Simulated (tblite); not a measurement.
**C3HF3N2: geometry relaxation**

- system: C3HF3N2
- method: GFN2-xTB geometry optimisation, gas phase (tblite 0.8.0)

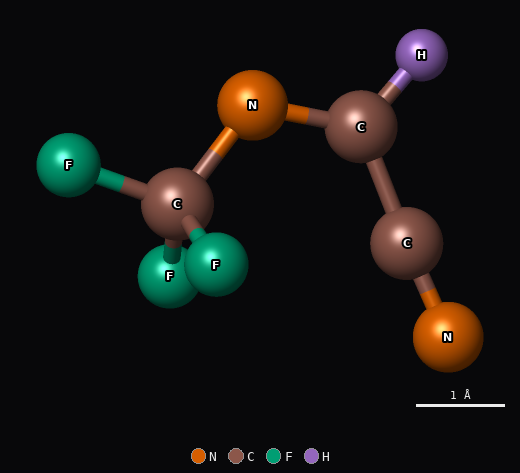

Fig. 1: The input geometry (ball-and-stick view, seen at a tilt). Bond lengths as drawn: C–C 1.43 Å, C–F 1.34 to 1.35 Å, C–H 1.10 Å and C–N 1.17 to 1.45 Å.

**Summary**

| quantity | value |
| --- | --- |
| outcome | converged |
| total energy | −732.1227 eV |
| hardware | 1 CPU thread, shared host |
| peak memory | 0.18 GiB |

**The input**
```
{"job": {"xc": "GFN2-xTB", "basis": "xTB", "kind": "relax"}, "charge": 0, "multiplicity": 1}
N      1.801600    -1.770700     0.011500
C      1.432700    -0.658100     0.009400
C      1.036600     0.719500     0.031800
N     -0.207700     1.081300    -0.000800
C     -1.217100     0.037200    -0.018700
F     -1.141000    -0.752200     1.060500
F     -2.444300     0.598400    -0.047800
F     -1.085000    -0.718900    -1.126600
H      1.837800     1.469400     0.055600
```

The first line tells a small driver script what to run in tblite; the rest is the geometry in Å.

Launched with:
```bash
OMP_NUM_THREADS=1 python <driver script> task.json out
```

**Log**
```
step      E/eV     max force
  0    -731.94990    3.182
  1    -731.80287    9.662
  2    -732.06565    1.195
  3    -732.07970    1.167
  4    -732.09645    0.306
  5    -732.10133    0.191
  6    -732.10373    0.173
  7    -732.10649    0.164
  8    -732.10872    0.160
  9    -732.11061    0.156
 10    -732.11193    0.120
 11    -732.11312    0.115
 12    -732.11432    0.113
 13    -732.11557    0.124
 14    -732.11671    0.115
 15    -732.11764    0.085
 16    -732.11835    0.064
 17    -732.11891    0.075
 18    -732.11937    0.074
 19    -732.11979    0.070
 20    -732.12029    0.077
 21    -732.12095    0.112
 22    -732.12173    0.112
 23    -732.12229    0.072
 24    -732.12250    0.030
 25    -732.12257    0.023
 26    -732.12262    0.024
 27    -732.12265    0.017
 28    -732.12267    0.009
 29    -732.12267    0.004
 30    -732.12267    0.002
```

**Trajectory as extended XYZ (Å, eV, eV/Å), 12 frames, from step=0 to step=30**
```
9
Properties=species:S:1:pos:R:3:forces:R:3 step=0 energy=-731.94990
N     1.8016   -1.7707    0.0115   -1.0900   2.9890  -0.0400
C     1.4327   -0.6581    0.0094    1.3200  -2.4150   0.1310
C     1.0366    0.7195    0.0318   -1.7120  -0.1400  -0.1730
N    -0.2077    1.0813   -0.0008    1.2060  -0.9300   0.2360
C    -1.2171    0.0372   -0.0187    0.4710   1.1090  -0.2850
F    -1.1410   -0.7522    1.0605   -0.2230   0.0670  -0.3270
F    -2.4443    0.5984   -0.0478    0.8840  -0.4670   0.0600
F    -1.0850   -0.7189   -1.1266   -0.3110   0.0080   0.4160
H     1.8378    1.4694    0.0556   -0.5450  -0.2210  -0.0190
9
Properties=species:S:1:pos:R:3:forces:R:3 step=2 energy=-732.06565
N     1.7943   -1.7557    0.0106   -0.3270   0.9470  -0.0180
C     1.4438   -0.6577    0.0122    0.5100  -0.6530   0.0660
C     1.0113    0.7120    0.0284    1.1120  -0.4350  -0.0380
N    -0.1905    1.0645    0.0039   -1.0650   0.1820   0.0860
C    -1.2067    0.0589   -0.0242    0.3440   0.1360  -0.0220
F    -1.1457   -0.7504    1.0533   -0.1110   0.1270  -0.2420
F    -2.4259    0.5895   -0.0466    0.3820   0.0040   0.0190
F    -1.0916   -0.7186   -1.1180   -0.1680   0.0140   0.1710
H     1.8245    1.4636    0.0551   -0.6750  -0.3210  -0.0220
9
Properties=species:S:1:pos:R:3:forces:R:3 step=5 energy=-732.10133
N     1.7908   -1.7479    0.0097    0.0670  -0.1340  -0.0040
C     1.4572   -0.6538    0.0152    0.0920   0.0640   0.0100
C     1.0160    0.7005    0.0260    0.1050  -0.0720   0.0050
N    -0.1945    1.0630    0.0085   -0.1100   0.0310   0.0120
C    -1.1949    0.0645   -0.0255   -0.0050  -0.0580   0.0030
F    -1.1501   -0.7471    1.0450   -0.0060  -0.0280   0.0140
F    -2.4105    0.5920   -0.0459    0.0620   0.1810  -0.0060
F    -1.0987   -0.7198   -1.1123   -0.0310  -0.0420  -0.0270
H     1.7984    1.4546    0.0542   -0.1730   0.0580  -0.0080
9
Properties=species:S:1:pos:R:3:forces:R:3 step=8 energy=-732.10872
N     1.7968   -1.7538    0.0090    0.0690   0.0290   0.0040
C     1.4754   -0.6549    0.0170   -0.0160  -0.0960  -0.0150
C     1.0152    0.6921    0.0261    0.0450   0.0290   0.0220
N    -0.1947    1.0579    0.0111    0.0130  -0.1470  -0.0360
C    -1.1936    0.0614   -0.0260   -0.0700   0.0130   0.0000
F    -1.1534   -0.7501    1.0438   -0.0500  -0.0250   0.0070
F    -2.3978    0.6154   -0.0464   -0.0290   0.0500  -0.0030
F    -1.1057   -0.7253   -1.1128   -0.0410   0.0090   0.0170
H     1.7715    1.4633    0.0531    0.0800   0.1390   0.0040
9
Properties=species:S:1:pos:R:3:forces:R:3 step=10 energy=-732.11193
N     1.8061   -1.7581    0.0090    0.0480   0.0660   0.0000
C     1.4831   -0.6594    0.0170   -0.0020   0.0110   0.0020
C     1.0190    0.6898    0.0277    0.0250   0.0100  -0.0030
N    -0.1940    1.0466    0.0098    0.1050  -0.0560  -0.0120
C    -1.1982    0.0591   -0.0259    0.0080   0.0080   0.0030
F    -1.1589   -0.7538    1.0442   -0.1130   0.0040  -0.0250
F    -2.3941    0.6320   -0.0469   -0.0240  -0.0480   0.0090
F    -1.1125   -0.7278   -1.1127   -0.0950   0.0050   0.0210
H     1.7630    1.4776    0.0528    0.0470   0.0010   0.0060
9
Properties=species:S:1:pos:R:3:forces:R:3 step=13 energy=-732.11557
N     1.8240   -1.7559    0.0089    0.0420  -0.0200  -0.0020
C     1.4932   -0.6601    0.0175    0.0990   0.0730   0.0150
C     1.0301    0.6880    0.0286   -0.0110  -0.0030  -0.0180
N    -0.1854    1.0308    0.0072   -0.0710   0.0880   0.0190
C    -1.2022    0.0573   -0.0258    0.0000  -0.0240  -0.0070
F    -1.1812   -0.7574    1.0424   -0.0480   0.0020   0.0200
F    -2.3932    0.6433   -0.0460    0.0130   0.0110   0.0090
F    -1.1336   -0.7307   -1.1112   -0.0480  -0.0220  -0.0380
H     1.7618    1.4906    0.0533    0.0230  -0.1040   0.0020
9
Properties=species:S:1:pos:R:3:forces:R:3 step=16 energy=-732.11835
N     1.8451   -1.7518    0.0087    0.0540   0.0340   0.0060
C     1.5152   -0.6554    0.0195    0.0010  -0.0210  -0.0100
C     1.0343    0.6860    0.0274   -0.0490  -0.0080   0.0090
N    -0.1835    1.0231    0.0072   -0.0360  -0.0510  -0.0030
C    -1.2067    0.0541   -0.0266   -0.0560   0.0100   0.0000
F    -1.2060   -0.7599    1.0421    0.0470   0.0050   0.0030
F    -2.3905    0.6558   -0.0443   -0.0260   0.0520  -0.0110
F    -1.1578   -0.7351   -1.1131    0.0330   0.0170   0.0080
H     1.7634    1.4892    0.0539    0.0320  -0.0380  -0.0020
9
Properties=species:S:1:pos:R:3:forces:R:3 step=19 energy=-732.11979
N     1.8639   -1.7470    0.0094    0.0700   0.0070   0.0040
C     1.5245   -0.6537    0.0193   -0.0630  -0.0250  -0.0060
C     1.0313    0.6834    0.0277    0.0070  -0.0310   0.0020
N    -0.1873    1.0166    0.0071    0.0350   0.0260   0.0010
C    -1.2150    0.0535   -0.0268    0.0210   0.0260   0.0050
F    -1.2127   -0.7602    1.0425   -0.0070   0.0130  -0.0170
F    -2.3933    0.6670   -0.0448   -0.0090  -0.0190  -0.0030
F    -1.1658   -0.7351   -1.1135   -0.0100   0.0140   0.0150
H     1.7679    1.4815    0.0539   -0.0450  -0.0110  -0.0010
9
Properties=species:S:1:pos:R:3:forces:R:3 step=21 energy=-732.12095
N     1.8889   -1.7415    0.0105    0.0550  -0.0380  -0.0020
C     1.5261   -0.6560    0.0183   -0.0090  -0.0470   0.0090
C     1.0294    0.6776    0.0284    0.0100  -0.0150  -0.0150
N    -0.1879    1.0121    0.0069   -0.0190   0.1100   0.0110
C    -1.2210    0.0562   -0.0265    0.0430   0.0100  -0.0040
F    -1.2189   -0.7591    1.0411   -0.0370   0.0170   0.0090
F    -2.3968    0.6758   -0.0457    0.0270  -0.0450   0.0110
F    -1.1738   -0.7333   -1.1120   -0.0260   0.0020  -0.0200
H     1.7676    1.4741    0.0538   -0.0440   0.0060   0.0020
9
Properties=species:S:1:pos:R:3:forces:R:3 step=24 energy=-732.12250
N     1.9312   -1.7360    0.0120    0.0040  -0.0250  -0.0030
C     1.5292   -0.6643    0.0178    0.0210  -0.0050   0.0080
C     1.0249    0.6675    0.0278   -0.0070   0.0020  -0.0110
N    -0.1893    1.0131    0.0077   -0.0130  -0.0020  -0.0030
C    -1.2266    0.0614   -0.0268   -0.0070  -0.0030  -0.0040
F    -1.2315   -0.7551    1.0400   -0.0070   0.0200   0.0200
F    -2.3994    0.6855   -0.0457   -0.0050  -0.0120   0.0120
F    -1.1877   -0.7298   -1.1118    0.0130   0.0160  -0.0220
H     1.7626    1.4637    0.0538    0.0010   0.0100   0.0030
9
Properties=species:S:1:pos:R:3:forces:R:3 step=27 energy=-732.12265
N     1.9310   -1.7377    0.0117   -0.0040   0.0100   0.0000
C     1.5304   -0.6651    0.0184    0.0030   0.0020  -0.0010
C     1.0246    0.6674    0.0269    0.0060  -0.0080   0.0030
N    -0.1898    1.0133    0.0074    0.0120  -0.0120  -0.0040
C    -1.2267    0.0613   -0.0270   -0.0030   0.0040   0.0030
F    -1.2318   -0.7533    1.0415    0.0010   0.0030  -0.0020
F    -2.4001    0.6838   -0.0447   -0.0110  -0.0030  -0.0010
F    -1.1861   -0.7282   -1.1135    0.0040   0.0080   0.0040
H     1.7621    1.4644    0.0540   -0.0080  -0.0050  -0.0010
9
Properties=species:S:1:pos:R:3:forces:R:3 step=30 energy=-732.12267
N     1.9333   -1.7373    0.0117    0.0000  -0.0020   0.0000
C     1.5315   -0.6653    0.0185    0.0020   0.0000   0.0000
C     1.0248    0.6664    0.0270    0.0000   0.0000   0.0020
N    -0.1895    1.0124    0.0071   -0.0010   0.0020   0.0000
C    -1.2275    0.0617   -0.0269    0.0000   0.0010   0.0010
F    -1.2328   -0.7526    1.0417    0.0000  -0.0010  -0.0010
F    -2.4010    0.6842   -0.0446   -0.0010  -0.0010  -0.0010
F    -1.1867   -0.7274   -1.1136    0.0000   0.0000   0.0010
H     1.7615    1.4639    0.0539    0.0000   0.0000  -0.0020
```

Cost: the GFN2-xTB geometry optimisation behind this (9 atoms in its input) needed 0.28 s (wall time) on one thread of Arm Neoverse N1. The machine was shared, so the time is rough.
